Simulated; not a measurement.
# Scatterers in a linear Ru-Rb chain, part 4 of 5

Aim: how strongly do single defects scatter electrons in this chain?

DFT PBE, plane waves, PAW; relaxation of a chain's period (the session's first sound run).

So far. Step 3 (The wire at its relaxed period): At the computed energy nearest the Fermi level there are 0 spin-up and 0 spin-down channels, and the thermal average gives 0.00275 G₀. Step 4 (Relaxation of the scattering region, 13 atoms): The largest force component on a free atom ends at 0.000 eV/Å, under the limit of 0.03. F ends nearest to Ru at 2.01 Å and Rb at 2.64 Å; its sphere holds +0.17 μB.

## (5) The open system, 13 atoms, defect F placed at the side, bridge site

This step: DFT PBE, plane waves, PAW; transmission of a junction in a chain.

The cell is now read as a scatterer between two semi-infinite leads, named by two sites one period apart. The scattering states in its self-consistent potential are matched to the leads' states at each energy. One point across is taken, as for a wire in vacuum.

The input, input.yaml:

```yaml
crystal:
  lattice:
    - [7.5, 0.0, 0.0]
    - [0.0, 7.5, 0.0]
    - [0.0, 0.0, 40.1733240808]
  atoms:
    - { symbol: Ru, position: [0.5, 0.5, 0.0], spin: 2.78 }
    - { symbol: Rb, position: [0.5, 0.5, 0.083333333] }
    - { symbol: Ru, position: [0.5, 0.5, 0.166666667], spin: 2.78 }
    - { symbol: Rb, position: [0.5, 0.5, 0.25] }
    - { symbol: Ru, position: [0.5, 0.5, 0.333333333], spin: 2.78 }
    - { symbol: Rb, position: [0.5, 0.5, 0.416666667] }
    - { symbol: Ru, position: [0.5, 0.5, 0.5], spin: 2.78 }
    - { symbol: Rb, position: [0.5, 0.5, 0.583333333] }
    - { symbol: Ru, position: [0.5, 0.5, 0.666666667], spin: 2.78 }
    - { symbol: Rb, position: [0.5, 0.5, 0.75] }
    - { symbol: Ru, position: [0.5, 0.5, 0.833333333], spin: 2.78 }
    - { symbol: Rb, position: [0.5, 0.5, 0.916666667] }
    - { symbol: F, position: [0.5, 0.7114410609, 0.5308005162], spin: 0.17 }
magnetization:
  spin_polarized: true
kpoints:
  mp_grid: { grid: [1, 1, 3] }
scf:
  occupations: { method: fermi_dirac, width: 0.05 }
hamiltonian:
  xc: pbe
output:
  transmission:
    e_range: [-2, 2]
    de: 0.035
    kmesh: [1, 1]
    reduced_basis: true
    leads: [[10, 0]]
  dos: { projected: true, e_range: [-4, 3] }
  write_potential: true
  write_density: true
  volumetric_format: npy
  elf: true
```

Command:

```
$ dft run input.yaml --threads 4 --pin off --max-ram 8192MiB --backend cpu --events-out ev --progress --plain --runs-dir out
```

Numbers of over 12 decimals in the logs are rounded to 6 here.

Log:

```text
[...]
Crystal: 13 atoms, lattice volume = 2259.749 Å³
Basis set: ecut = 420 eV, 44199 PW (Γ)
Bands: 105, of which v1, the nominal top of the filled ones, is band 79 counted from 1 (78 counted from 0)
Symmetry: 2 space group operations
[...]
k-points: 2 of 3 (time reversal used)
[...]
Starting moments: Σ|m| = 16.85 μB on 7 of 13 sites
[...]
SCF iter   1: F=—  HF=-55650.479964 eV  |F-HF|=—  |Δ(HF+E_count)|=         —  Δρ=1.31e-2 (↑6.70e-3 ↓1.31e-2)  dr2=1.02e1  dr2_m=7.92e-1  M=17.036 μB ∫|m|=17.345 μB  β_m=0.30  ethr=3.10e-3  ⟨swp⟩=9.2  Hψ=1975  notcnv=0  defer=4
[...]
SCF iter  31: F=-55652.790968 eV  HF=-55652.790689 eV  |F-HF|=2.79e-4  |Δ(HF+E_count)|=   5.62e-3  Δρ=3.28e-4 (↑3.00e-5 ↓3.28e-4)  dr2=6.90e-4  dr2_m=5.60e-4  M=18.998 μB ∫|m|=19.682 μB  ethr=6.37e-7  ⟨swp⟩=13.2  Hψ=3172  notcnv=0
[...]
iteration 31: the SCF's residuals had fallen too slowly under its mixing. It goes on by minimising its free energy, and can end on another state than longer mixing would; under `scf.algorithm: density_mixing` no SCF does so, but by `scf.convergence.dm_fallback`
SCF iter  32: F=—  HF=-55652.791856 eV  |F-HF|=—  |Δ(HF+E_count)|=   1.17e-3  Δρ=6.64e-5 (↑6.64e-5 ↓6.42e-5)  dr2=3.89e-4  dr2_m=3.14e-5  M=18.998 μB ∫|m|=19.682 μB  ethr=4.39e-7  ⟨swp⟩=8.2  Hψ=2644  notcnv=0
[...]
SCF iter  38: F=-55652.792000 eV  HF=-55652.792000 eV  |F-HF|=1.71e-8  |Δ(HF+E_count)|=    0.00e0  Δρ=7.45e-7 (↑3.86e-7 ↓7.45e-7)  dr2=2.46e-8  dr2_m=3.02e-9  M=18.998 μB ∫|m|=19.680 μB  ethr=1.57e-11  ⟨swp⟩=1.5  Hψ=1217  notcnv=0
SCF 1 converged in 38 iterations: F = -55652.792000 eV  dr2 = 2.46e-8
[...]
transmission: 102 of 612 steps passed
transmission: 153 of 612 steps passed
[...]
transmission: 612 of 612 steps passed
WARN: The input density's exchange-correlation potential varies sharply where the density is thin. Do not read a vacuum level from v_tot or v_xc, or from such a field of the output density. On a cell that repeats whose density bears no net charge and no dipole along the vacuum's axis use v_es (v_loc + v_h of the components); under efield.dipole_correction with no amplitude use v_es + v_field, which holds any external [...]
Second SCF, for the conductance: iteration 1, dr2 4.330e-2 eV
Second SCF, for the conductance: iteration 2, dr2 9.330e-1 eV
Second SCF, for the conductance: iteration 3, dr2 2.639e-2 eV
Second SCF, for the conductance: iteration 4, dr2 1.325e-2 eV
Second SCF, for the conductance: iteration 5, dr2 2.596e-3 eV
Second SCF, for the conductance: iteration 6, dr2 2.009e-1 eV
Second SCF, for the conductance: iteration 7, dr2 6.269e-2 eV
Second SCF, for the conductance: iteration 8, dr2 4.564e-2 eV
Second SCF, for the conductance: iteration 9, dr2 2.529e-2 eV
Second SCF, for the conductance: iteration 10, dr2 1.458e-2 eV
Second SCF, for the conductance: iteration 11, dr2 4.044e-3 eV
Second SCF, for the conductance: iteration 12, dr2 7.738e-4 eV
Second SCF, for the conductance: iteration 13, dr2 7.162e-5 eV
Second SCF, for the conductance: iteration 14, dr2 3.391e-6 eV
Second SCF, for the conductance: iteration 15, dr2 2.241e-6 eV
Second SCF, for the conductance: iteration 16, dr2 1.049e-6 eV
Second SCF, for the conductance: iteration 17, dr2 8.459e-7 eV
Second SCF, for the conductance: iteration 18, dr2 3.315e-7 eV
Second SCF, for the conductance: iteration 19, dr2 1.168e-7 eV
Second SCF, for the conductance: iteration 20, dr2 4.496e-8 eV
transmission: 102 of 612 steps passed
transmission: 153 of 612 steps passed
[...]
transmission: 612 of 612 steps passed
SCF converged after 38 iterations
Stability not told: the SCF's own minimisation came to no verdict on its close, and a probe of this close did not settle it; the lowest value that the minimisation read is 1.2e-1 (residual 3.6e-2): no lower mode is shown, and none is ruled out
Magnetization: 18.9976 μB (87.9988 up, 69.0012 down)
Absolute magnetization: 19.6800 μB (∫|ρ↑−ρ↓|, with the PAW one-centre terms)
[...]
Per-site moments (μB) at R_I (Å): [(2.777634, 1.380958), (-0.00677649, 1.380958), (2.778531, 1.380958), (-0.00483055, 1.380958), (2.786445, 1.380958), (0.016290, 1.380958), (2.036181, 0.829714), (-0.00141521, 1.088926), (2.791467, 1.380958), (-0.00711639, 1.380958), (2.782951, 1.380958), (-0.00702099, 1.380958), (0.174820, 0.829714)]
Free energy (F): -55652.792000 eV
[...]
Internal energy: -55652.744694 eV  (E = F + TS)
E sigma→0 (E₀):  -55652.768347 eV
Entropy (-TS):   -0.047306 eV (-3.639 meV/atom)
Fermi energy:    -1.240008 eV
[...]
--- Band table (eV) ---
  k-point 0 ↑: bands = [... 75 lower, -2.7261, -2.7143, -2.7129, -2.6855, -2.6820, -2.5885, -2.5866, -2.5686, ... 22 higher]
  k-point 1 ↑: bands = [... 75 lower, -2.7261, -2.7143, -2.7129, -2.6855, -2.6820, -2.5885, -2.5865, -2.5700, ... 22 higher]
  k-point 0 ↓: bands = [... 75 lower, -0.9462, -0.9449, -0.9345, -0.9263, -0.9103, -0.8962, -0.8718, -0.8441, ... 22 higher]
  k-point 1 ↓: bands = [... 75 lower, -0.9462, -0.9449, -0.9345, -0.9263, -0.9107, -0.8962, -0.8690, -0.8483, ... 22 higher]
--- Transmission ---
  basis      : 497 plane waves across, 51 finite elements along
  points     : 1, standing for a mesh of 1 x 1
  filling    : by the input's occupations and mesh, since a second SCF (20 iterations) under fermi_dirac of width 0.025852 eV on a mesh of 1 x 1 x 4 was given up (it leaves the leads farther from neutral, as where the junction pins its level). The conductance of leads with a gap can be off by orders of magnitude
[...]
crystal 0  : Ru1Rb1, at the sites [10, 0], period 6.6956 Å, over 40.17 Å; its Hamiltonian steps by up to 27.8 meV: too much for a lead, lay more layers or, if its atoms are ordered, name the step of that order
[...]
filled         : 38.0 meV under the level at which it is neutral
    channels       : 0.000000e0 up, 0.000000e0 down
[...]
slowest decay  : 0.0674 /Å at (0.0000, 0.0000)
  junction   : crystal 0 to crystal 0, 5.02 to 38.50 Å
    transmission   : 0.000000e0 up, 0.000000e0 down
    error estimate : 0.000000e0 up, 0.000000e0 down from the reduction of the transverse basis, at the most 1.776347e-3 at -0.495000 eV
    conductance    : 6.7101e11 S/m² at 300 K (6.6780e11 on every other energy)
    error estimate : 0.5 % from the energy spacing and 0.0 % from band edges of the leads and from resonances (wavevectors taken as independent; lower de), 0.1 % from the reduction of the transverse basis, 270.5 % from the steps of its leads' Hamiltonians or their offsets (lay more layers), 76.7 % from the distance to neutral
    resistance     : 8.6825e-1 Ω µm² beyond half of each lead's own
```

Wall time 15 min (4 threads of Arm Neoverse V1, shared host); peak memory 4.7 GiB; 50 min of CPU time.

This step gave:

```
energy at zero smearing                                         : -55652.7683 eV
transmission at the energy nearest the Fermi level, spin up     : 0
transmission at the energy nearest the Fermi level, spin down   : 0
step of the lead's Hamiltonian                                  : 27.8 meV
slowest decay in the lead at the energy nearest the Fermi level : 0.0674 Å⁻¹
conductance of the junction                                     : 0.004871 G₀
```

Table of transmission by energy, zero at the Fermi level:

| energy (eV) | spin up | spin down |
| --- | --- | --- |
| -2.0000 | 0.00199 | 0 |
| -1.7550 | 0 | 0 |
| -1.5100 | 4.5e-8 | 0 |
| -1.2650 | 0.00366 | 0 |
| -0.9850 | 0.00109 | 0 |
| -0.7400 | 0 | 0.461 |
| -0.4950 | 0 | 0.634 |
| -0.2500 | 0 | 0.535 |
| -0.0050 | 0 | 0 |
| 0.2400 | 0 | 1.3e-12 |
| 0.4850 | 0 | 0 |
| 0.7650 | 0 | 0 |
| 1.0100 | 0.0123 | 0.0131 |
| 1.2550 | 0.184 | 0.184 |
| 1.5000 | 0.476 | 0.518 |
| 1.7450 | 0.719 | 0.808 |

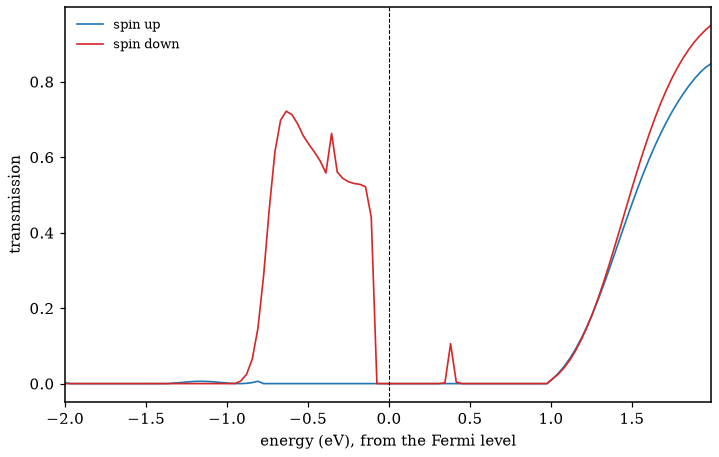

Transmission, plotted against energy.

The open channels of the lead by energy, zero at the Fermi level:

| energy (eV) | spin up | spin down |
| --- | --- | --- |
| -2.0000 | 1 | 0 |
| -1.7550 | 0 | 0 |
| -1.5100 | 2 | 0 |
| -1.2650 | 1 | 0 |
| -0.9850 | 1 | 0 |
| -0.7400 | 0 | 1 |
| -0.4950 | 0 | 3 |
| -0.2500 | 0 | 1 |
| -0.0050 | 0 | 0 |
| 0.2400 | 0 | 1 |
| 0.4850 | 0 | 0 |
| 0.7650 | 0 | 0 |
| 1.0100 | 1 | 1 |
| 1.2550 | 1 | 1 |
| 1.5000 | 1 | 1 |
| 1.7450 | 1 | 1 |

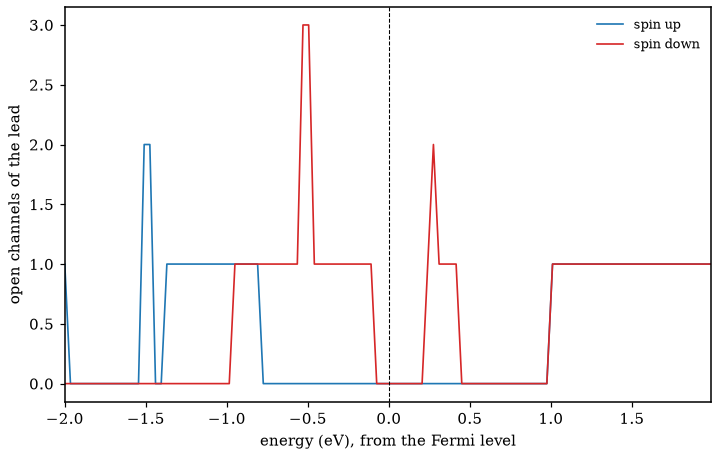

Open channels of the lead against energy.

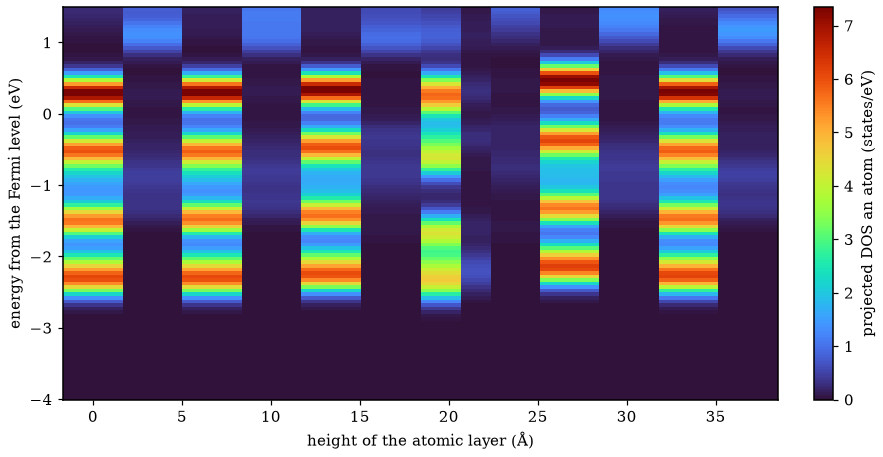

Projected DOS an atom over height of the atomic layer and energy from the Fermi level. Layers: Ru Rb Ru Rb Ru Rb Ru F Rb Ru Rb Ru Rb (hydrogen named only where alone); broadened by a Gaussian of 0.15 eV, since few k-points sample the long cell.

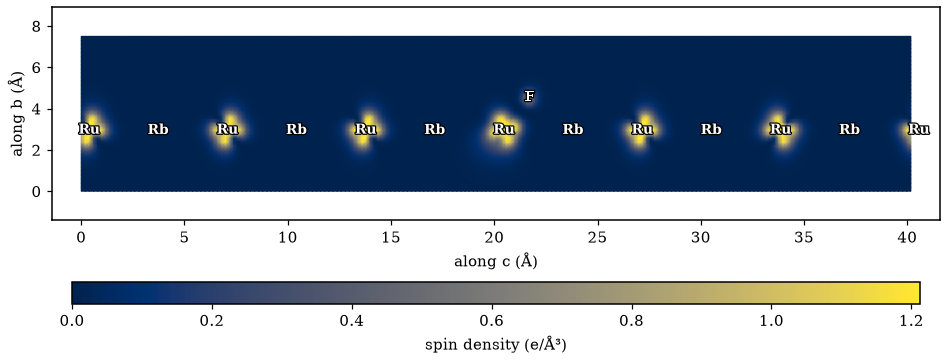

Spin density in the cb plane at fractional x = 0.500, with atoms of Ru and Rb and F within 0.2 Å of it.

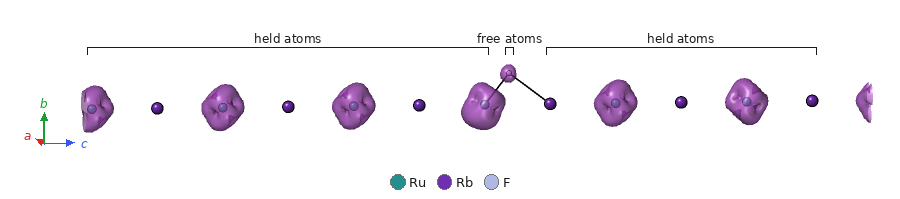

Surface of spin density = 0.15 e/Å³, which holds about 70 % of the integral of its size.

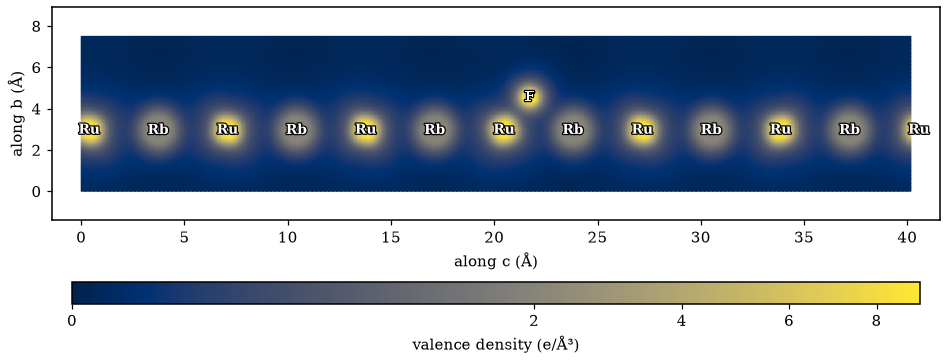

Valence density in the cb plane at fractional x = 0.500, with atoms of Ru and Rb and F within 0.2 Å of it. It is the smooth field of the valence electrons, not physical close to the nuclei. The colour scale is stretched toward low values.

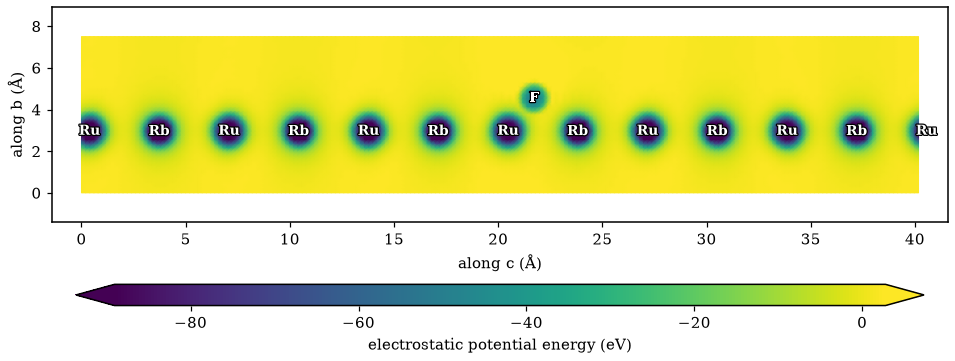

Electrostatic potential energy in the cb plane at fractional x = 0.500, with atoms of Ru and Rb and F within 0.2 Å of it. With pseudopotentials it is smooth inside the atoms' cores, unlike the true potential.

By hand: the program gives 6.7101 × 10^11 S/m² over the cell's cross-section of 56.25 Å² = 5.625 × 10^-19 m², so one cell conducts 3.774 × 10^-7 S. Divided by G0 = 2e²/h = 7.748 × 10^-5 S this is 0.00487 G0, a resistance of 2649 kΩ.

The conductance is 0.00487 G₀, with 0 spin-up and 0 spin-down channels open in the lead; the transmission at the nearest energy alone would give 0 G₀, so T(E) varies within the thermal window. The lead's Hamiltonian steps by 27.8 meV, which the program calls too much for a lead. The largest term of the program's error estimate is 270 %.

[end of part 4 of 5]

[Logs are printed without paths, hosts, clocks, repeated set-up lines and the standing remarks that a program may print on its own settings, such as how far it seeks lower states.]

[Hosts, paths, dates, database ids (printed as entryN), source tags and the programs' standing remarks are cut or masked in the printed files.]
